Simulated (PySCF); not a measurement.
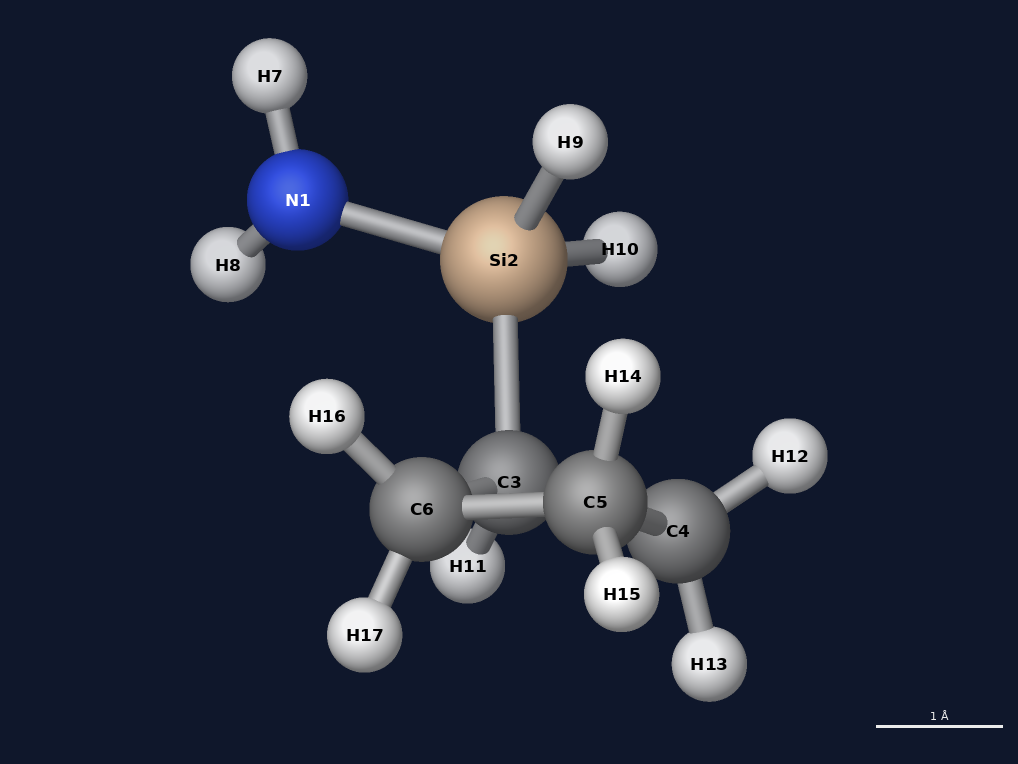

The geometry was computed by an optimisation with PBE0-D3(BJ)/def2-SVP. No frequency run is at hand to confirm it as a minimum.

Q: What is the geometry at Si2?

A: Si2 has 4 neighbours (N1 at 1.74, C3 at 1.88, H9 at 1.50, H10 at 1.51 Å); the arrangement is tetrahedral.

Q: What is the dihedral angle Si2–C3–C4–C5?

A: 100° in size, that is about perpendicular.

Time and hardware: the PBE0-D3(BJ)/def2-SVP geometry optimisation behind this (17 atoms in its input) took 57 s of wall time on one thread (processor not recorded).
